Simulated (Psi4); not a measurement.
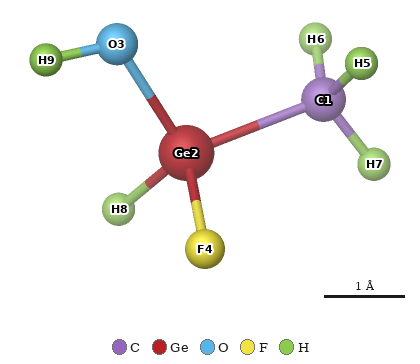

*The structure as given in the input (ball-and-stick view, seen at a tilt; atoms are numbered from 1 in the order of the input). Sticks mark near contacts.*

Bond lengths as drawn: C–Ge 1.92 Å, C–H 1.10 Å, F–Ge 1.77 Å, Ge–H 1.52 Å, Ge–O 1.78 Å and H–O 0.97 Å.

## Run report: CH₅FGeO (charge −1), single-point calculation

System: CH₅FGeO, charge −1, multiplicity 2.
Method: MP2/def2-SVPD, UHF (Psi4 1.11).

The geometry was optimised with mp2/def2-SVPD.

## Input file (input.inp)
```
memory 1600 MB

molecule {
  -1 2
  C     -0.662770     0.981081    -0.575531
  Ge     0.084444    -0.646464     0.122960
  O      1.274419    -0.160797     1.357972
  F      0.979260    -1.441879    -1.178465
  H      0.154054     1.625171    -0.926815
  H     -1.222563     1.510644     0.206798
  H     -1.335981     0.764637    -1.415272
  H     -0.856730    -1.724612     0.648452
  H      1.733017    -0.888379     1.797470
  symmetry c1
}

set reference uhf
set num_frozen_docc 12

e, wfn = energy("mp2/def2-SVPD", return_wfn=True)
```

Run on 1 thread of Intel Xeon (Granite Rapids), 64 GiB of memory available, shared host.

Launched with:
```bash
psi4 -i input.inp -o input.out -n 1
```

## Output
```
Psi4 1.11 release

    SCF Algorithm Type (re)set to DF.

   => Loading Basis Set <=

    Name: DEF2-SVPD
    Role: ORBITAL
    Keyword: BASIS

         ---------------------------------------------------------
                                   SCF
                              UHF Reference
                        1 Threads,   1525 MiB Core
         ---------------------------------------------------------

  ==> Geometry <==

    Molecular point group: c1
    Full point group: C1

    Geometry (in Angstrom), charge = -1, multiplicity = 2:

       Center              X                  Y                   Z               Mass
    ------------   -----------------  -----------------  -----------------  -----------------
         C           -0.946504583198     1.494620867409    -0.590042156830    12.000000000000
         GE          -0.199290583198    -0.132924132591     0.108448843170    73.921177761000
         O            0.990684416802     0.352742867409     1.343460843170    15.994914619570
         F            0.695525416802    -0.928339132591    -1.192976156830    18.998403162730
         H           -0.129680583198     2.138710867409    -0.941326156830     1.007825032230
         H           -1.506297583198     2.024183867409     0.192286843170     1.007825032230
         H           -1.619715583198     1.278176867409    -1.429783156830     1.007825032230
         H           -1.140464583198    -1.211072132591     0.633940843170     1.007825032230
         H            1.449282416802    -0.374839132591     1.782958843170     1.007825032230

  Running in c1 symmetry.

  Rotational constants: A =      0.18059  B =      0.17184  C =      0.10909 [cm^-1]
  Rotational constants: A =   5413.86959  B =   5151.66035  C =   3270.56885 [MHz]
  Nuclear repulsion =  314.657139545117388

  Charge       = -1
  Multiplicity = 2
  Electrons    = 61
  Nalpha       = 31
  Nbeta        = 30

  ==> Algorithm <==

  SCF Algorithm Type is DF.
  DIIS enabled.
  MOM disabled.
  Fractional occupation disabled.
  Guess Type is SAD.
  Energy threshold   = 1.00e-08
  Density threshold  = 1.00e-08
  Integral threshold = 1.00e-12

  ==> Primary Basis <==

  Basis Set: DEF2-SVPD
    Blend: DEF2-SVPD
    Number of shells: 60
    Number of basis functions: 144
    Number of Cartesian functions: 154
    Spherical Harmonics?: true
    Max angular momentum: 2

   => Loading Basis Set <=

    Name: (DEF2-SVPD AUX)
    Role: JKFIT
    Keyword: DF_BASIS_SCF

  ==> Integral Setup <==

  DFHelper Memory: AOs need 0.098 GiB; user supplied 1.118 GiB.
  SCF_SUBTYPE=INCORE selected. In-core MEM_DF algorithm will be used.
  Using in-core AOs.

  ==> MemDFJK: Density-Fitted J/K Matrices <==

    J tasked:                   Yes
    K tasked:                   Yes
    wK tasked:                   No
    Memory [MiB]:              1144
    Algorithm:                 Core
    Schwarz Cutoff:           1E-12
    Mask sparsity (%):       0.4823
    Fitting Condition:        1E-10

   => Auxiliary Basis Set <=

  Basis Set: (DEF2-SVPD AUX)
    Blend: DEF2-UNIVERSAL-JKFIT
    Number of shells: 165
    Number of basis functions: 585
    Number of Cartesian functions: 746
    Spherical Harmonics?: true
    Max angular momentum: 5

  Minimum eigenvalue in the overlap matrix is 4.8744636765E-04.
  Reciprocal condition number of the overlap matrix is 5.5181366743E-05.
    Using symmetric orthogonalization.

  ==> Pre-Iterations <==

  SCF Guess: Superposition of Atomic Densities via on-the-fly atomic UHF (no occupation information).

   -------------------------
    Irrep   Nso     Nmo
   -------------------------
     A        144     144
   -------------------------
    Total     144     144
   -------------------------

  ==> Iterations <==

                           Total Energy        Delta E     RMS |[F,P]|

   @DF-UHF iter SAD: -2285.41198983298636   -2.28541e+03   0.00000e+00
   @DF-UHF iter   1: -2288.71519100648766   -3.30320e+00   1.54445e-02 DIIS/ADIIS
   @DF-UHF iter   2: -2289.34301039703678   -6.27819e-01   1.32631e-02 DIIS/ADIIS
   @DF-UHF iter   3: -2290.01223442085711   -6.69224e-01   6.64105e-04 DIIS/ADIIS
   @DF-UHF iter   4: -2290.02184236255744   -9.60794e-03   2.29753e-04 DIIS/ADIIS
   @DF-UHF iter   5: -2290.02404908222888   -2.20672e-03   1.12904e-04 DIIS/ADIIS
   @DF-UHF iter   6: -2290.02527991416991   -1.23083e-03   6.59199e-05 DIIS
   @DF-UHF iter   7: -2290.02599648642808   -7.16572e-04   4.36382e-05 DIIS
   @DF-UHF iter   8: -2290.02639444363740   -3.97957e-04   2.86842e-05 DIIS
   @DF-UHF iter   9: -2290.02662511619928   -2.30673e-04   2.11679e-05 DIIS
   @DF-UHF iter  10: -2290.02676907380601   -1.43958e-04   1.75616e-05 DIIS
   @DF-UHF iter  11: -2290.02690657723451   -1.37503e-04   1.35680e-05 DIIS
   @DF-UHF iter  12: -2290.02704011913920   -1.33542e-04   8.47899e-06 DIIS
   @DF-UHF iter  13: -2290.02708893500403   -4.88159e-05   5.14080e-06 DIIS
   @DF-UHF iter  14: -2290.02710270102671   -1.37660e-05   2.50483e-06 DIIS
   @DF-UHF iter  15: -2290.02710343955096   -7.38524e-07   1.51452e-06 DIIS
   @DF-UHF iter  16: -2290.02710399784110   -5.58290e-07   7.08315e-07 DIIS
   @DF-UHF iter  17: -2290.02710404199433   -4.41532e-08   4.84609e-07 DIIS
   @DF-UHF iter  18: -2290.02710409214933   -5.01550e-08   2.75842e-07 DIIS
   @DF-UHF iter  19: -2290.02710410769578   -1.55464e-08   1.64631e-07 DIIS
   @DF-UHF iter  20: -2290.02710411482349   -7.12771e-09   1.09567e-07 DIIS
   @DF-UHF iter  21: -2290.02710411726230   -2.43881e-09   4.51858e-08 DIIS
   @DF-UHF iter  22: -2290.02710411755652   -2.94222e-10   1.81029e-08 DIIS
   @DF-UHF iter  23: -2290.02710411761427   -5.77529e-11   8.40726e-09 DIIS
  Energy and wave function converged.

  ==> Post-Iterations <==

   @Spin Contamination Metric:   9.493028278E-04
   @S^2 Expected:                7.500000000E-01
   @S^2 Observed:                7.509493028E-01
   @S   Expected:                5.000000000E-01
   @S   Observed:                5.000000000E-01

    Orbital Energies [Eh]
    ---------------------

    Alpha Occupied:

       1A   -405.088407     2A    -52.009202     3A    -46.111727
       4A    -46.110997     5A    -46.110622     6A    -26.097383
       7A    -20.382726     8A    -11.109934     9A     -7.069212
      10A     -5.049586    11A     -5.047680    12A     -5.046481
      13A     -1.535631    14A     -1.526947    15A     -1.522052
      16A     -1.519140    17A     -1.518695    18A     -1.343027
      19A     -1.125177    20A     -0.821786    21A     -0.586146
      22A     -0.504452    23A     -0.476670    24A     -0.468711
      25A     -0.445954    26A     -0.438216    27A     -0.415739
      28A     -0.350250    29A     -0.334628    30A     -0.308041
      31A      0.072942

    Alpha Virtual:

      32A      0.204010    33A      0.237050    34A      0.253145
      35A      0.281895    36A      0.289040    37A      0.299150
      38A      0.305754    39A      0.321334    40A      0.343537
      41A      0.348768    42A      0.362067    43A      0.373128
      44A      0.381363    45A      0.405583    46A      0.410258
      47A      0.425679    48A      0.440859    49A      0.461155
      50A      0.470131    51A      0.481417    52A      0.498884
      53A      0.505663    54A      0.519564    55A      0.545488
      56A      0.566637    57A      0.576722    58A      0.580348
      59A      0.582605    60A      0.595626    61A      0.608386
      62A      0.616529    63A      0.632422    64A      0.647557
      65A      0.652148    66A      0.674184    67A      0.675237
      68A      0.687218    69A      0.698676    70A      0.710215
      71A      0.722184    72A      0.739347    73A      0.760465
      74A      0.800910    75A      0.851475    76A      0.871489
      77A      0.893866    78A      0.917213    79A      0.932730
      80A      0.968096    81A      0.976212    82A      1.018977
      83A      1.054328    84A      1.064832    85A      1.066360
      86A      1.090384    87A      1.131450    88A      1.165913
      89A      1.169270    90A      1.222903    91A      1.235472
      92A      1.259033    93A      1.282759    94A      1.329447
      95A      1.341862    96A      1.376528    97A      1.410599
      98A      1.441895    99A      1.492970   100A      1.560001
     101A      1.582824   102A      1.754028   103A      1.853364
     104A      1.954718   105A      1.957520   106A      1.986128
     107A      2.048626   108A      2.052247   109A      2.140369
     110A      2.189981   111A      2.238279   112A      2.261686
     113A      2.269154   114A      2.298634   115A      2.319560
     116A      2.323363   117A      2.384868   118A      2.466303
     119A      2.466901   120A      2.500658   121A      2.539452
     122A      2.563379   123A      2.737360   124A      2.820662
     125A      2.938023   126A      2.952017   127A      3.117980
     128A      3.171162   129A      3.215442   130A      3.294254
     131A      3.301440   132A      3.362413   133A      3.444736
     134A      3.517396   135A      3.532823   136A      3.547910
     137A      3.600115   138A      3.722750   139A      3.939487
     140A      3.952124   141A      3.983020   142A      4.002953
     143A      4.069611   144A      4.465085

    Beta Occupied:

       1A   -405.088292     2A    -52.009156     3A    -46.111701
       4A    -46.110780     5A    -46.110567     6A    -26.097056
       7A    -20.380100     8A    -11.109729     9A     -7.068985
      10A     -5.049534    11A     -5.047126    12A     -5.046258
      13A     -1.535457    14A     -1.526848    15A     -1.521852
      16A     -1.518935    17A     -1.518495    18A     -1.342280
      19A     -1.117383    20A     -0.820849    21A     -0.583329
      22A     -0.502427    23A     -0.476049    24A     -0.467708
      25A     -0.445191    26A     -0.438249    27A     -0.414054
      28A     -0.348791    29A     -0.334348    30A     -0.306452

    Beta Virtual:

      31A      0.206312    32A      0.244497    33A      0.262969
      34A      0.267372    35A      0.300727    36A      0.305881
      37A      0.311486    38A      0.313926    39A      0.335319
      40A      0.354729    41A      0.363616    42A      0.370652
      43A      0.386309    44A      0.392958    45A      0.414085
      46A      0.419165    47A      0.434746    48A      0.451003
      49A      0.466053    50A      0.477666    51A      0.491015
      52A      0.504510    53A      0.513795    54A      0.529489
      55A      0.551333    56A      0.572074    57A      0.580645
      58A      0.583233    59A      0.586214    60A      0.598682
      61A      0.614520    62A      0.620956    63A      0.639032
      64A      0.649820    65A      0.657490    66A      0.678080
      67A      0.683006    68A      0.693059    69A      0.705582
      70A      0.715043    71A      0.729071    72A      0.742944
      73A      0.764013    74A      0.804667    75A      0.855263
      76A      0.873743    77A      0.897480    78A      0.921104
      79A      0.936028    80A      0.971368    81A      0.978975
      82A      1.021228    83A      1.056559    84A      1.066492
      85A      1.068491    86A      1.092313    87A      1.134667
      88A      1.167413    89A      1.171845    90A      1.224201
      91A      1.237559    92A      1.260169    93A      1.284623
      94A      1.330848    95A      1.342502    96A      1.377656
      97A      1.411899    98A      1.443272    99A      1.493868
     100A      1.565208   101A      1.584932   102A      1.755623
     103A      1.854067   104A      1.955061   105A      1.958497
     106A      1.986882   107A      2.048865   108A      2.053352
     109A      2.141876   110A      2.191116   111A      2.240326
     112A      2.263307   113A      2.270306   114A      2.299271
     115A      2.320510   116A      2.324202   117A      2.385508
     118A      2.466708   119A      2.467524   120A      2.501639
     121A      2.540571   122A      2.564315   123A      2.737722
     124A      2.825449   125A      2.938189   126A      2.952141
     127A      3.118699   128A      3.171640   129A      3.216365
     130A      3.294655   131A      3.302029   132A      3.363181
     133A      3.445292   134A      3.518329   135A      3.532978
     136A      3.548265   137A      3.601594   138A      3.723883
     139A      3.939687   140A      3.952257   141A      3.983174
     142A      4.002956   143A      4.069717   144A      4.467115

    Final Occupation by Irrep:
              A
    DOCC [    30 ]
    SOCC [     1 ]
    NA   [    31 ]
    NB   [    30 ]

  @DF-UHF Final Energy: -2290.02710411761427

   => Energetics <=

    Nuclear Repulsion Energy =            314.6571395451173885
    One-Electron Energy =               -3828.5182391353355342
    Two-Electron Energy =                1223.8339954726038741
    Total Energy =                      -2290.0271041176142717

  UHF NO Occupations:
  HONO-2 :   29  A 1.9998885
  HONO-1 :   30  A 1.9997982
  HONO-0 :   31  A 1.0000000
  LUNO+0 :   32  A 0.0002018
  LUNO+1 :   33  A 0.0001115
  LUNO+2 :   34  A 0.0000723
  LUNO+3 :   35  A 0.0000306

Computation Completed

Properties will be evaluated at   0.000000,   0.000000,   0.000000 [a0]

Properties computed using the SCF density matrix

 Multipole Moments:

 ------------------------------------------------------------------------------------
     Multipole            Electronic (a.u.)      Nuclear  (a.u.)        Total (a.u.)
 ------------------------------------------------------------------------------------

 L = 1.  Multiply by 2.5417464519 to convert [e a0] to [Debye]
 Dipole X            :         -0.5389969           -1.5457922           -2.0847891
 Dipole Y            :         -4.3898950            5.7375941            1.3476991
 Dipole Z            :         -1.9795721            0.3384284           -1.6411437
 Magnitude           :                                                    2.9759017

 ------------------------------------------------------------------------------------

	total time  =          4 seconds =       0.07 minutes

  //>>>>>>>>>>>>>>>>>>>>>>>>>>>>>>>>>>>//
  //               DFMP2               //
  //<<<<<<<<<<<<<<<<<<<<<<<<<<<<<<<<<<<//

   => Loading Basis Set <=

    Name: (DEF2-SVPD AUX)
    Role: RIFIT
    Keyword: DF_BASIS_MP2

	 --------------------------------------------------------
	                          DF-MP2
	      2nd-Order Density-Fitted Moller-Plesset Theory
	              UMP2 Wavefunction,   1 Threads

	 --------------------------------------------------------

	 --------------------------------------------------------
	                 NBF =   144, NAUX =   450
	 --------------------------------------------------------
	   CLASS    FOCC     OCC    AOCC    AVIR     VIR    FVIR
	   ALPHA      12      31      19     113     113       0
	    BETA      12      30      18     114     114       0
	 --------------------------------------------------------

	-----------------------------------------------------------
	 ==================> DF-MP2 Energies <====================
	-----------------------------------------------------------
	 Reference Energy          =   -2290.0271041176142717 [Eh]
	 Singles Energy            =      -0.0000000000000000 [Eh]
	 Same-Spin Energy          =      -0.2227783086387841 [Eh]
	 Opposite-Spin Energy      =      -0.5818386944254079 [Eh]
	 Correlation Energy        =      -0.8046170030641920 [Eh]
	 Total Energy              =   -2290.8317211206785942 [Eh]
	-----------------------------------------------------------
	 ================> DF-SCS-MP2 Energies <==================
	-----------------------------------------------------------
	 SCS Same-Spin Scale       =       0.3333333333333333 [-]
	 SCS Opposite-Spin Scale   =       1.2000000000000000 [-]
	 SCS Same-Spin Energy      =      -0.0742594362129280 [Eh]
	 SCS Opposite-Spin Energy  =      -0.6982064333104895 [Eh]
	 SCS Correlation Energy    =      -0.7724658695234176 [Eh]
	 SCS Total Energy          =   -2290.7995699871376019 [Eh]
	-----------------------------------------------------------

	total time  =          1 seconds =       0.02 minutes

    Psi4 run time: 0:00:05.11
```

## Summary

- outcome: converged
- total energy: −2290.831721 hartree
- SCF energy: −2290.027104 hartree
- MP2 energy: −2290.831721 hartree
- correlation energy: −0.804617 hartree
- basis functions: 144
- ⟨S²⟩: 0.751
- wall time: 6 s
- peak memory: 0.3 GiB

## Remarks

Further notes kept with the run: unbound anion.
